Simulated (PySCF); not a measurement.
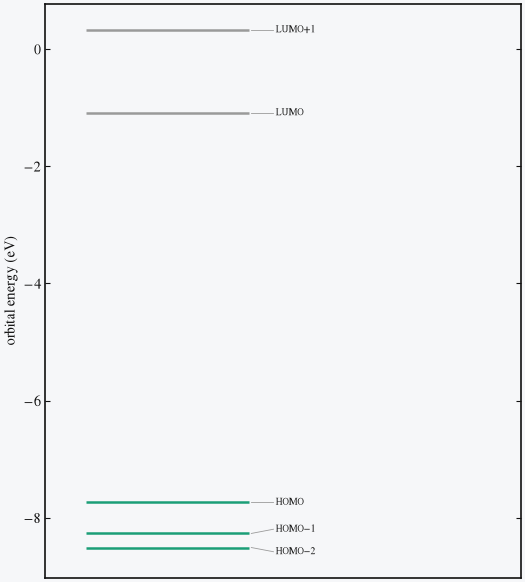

Kohn-Sham orbital energies near the frontier, PBE0/def2-SVPD, PySCF 2.14.0, at a GFN2-xTB geometry (no frequency check), isolated molecule; empty levels in grey, levels within 0.03 eV side by side.

**Which molecule has this level scheme?**
A. C₂H₆BP, SMILES C=CBP
B. C₃H₈O₂Si₂, SMILES O=C(O)[SiH]1C[SiH2]C1
C. C₄H₁₁O₂P, SMILES CC(C)[P@@](C)(=O)O
D. C₆H₁₂, SMILES CCCC1CC1

Option B. HOMO −7.74 eV, LUMO −1.09 eV, separation 6.65 eV.

Caveats: the tight-binding geometry is rougher than a DFT one and adds to the error; one conformer of a flexible molecule; empty levels above zero depend strongly on the basis.

Cost: 4 timed runs behind this (TDDFT PBE0/def2-SVPD; inputs of 10 to 18 atoms) took 8.7 to 43 s of wall time each, on one thread of Arm Neoverse V1 or Arm Neoverse V2. The hosts were shared with other jobs.
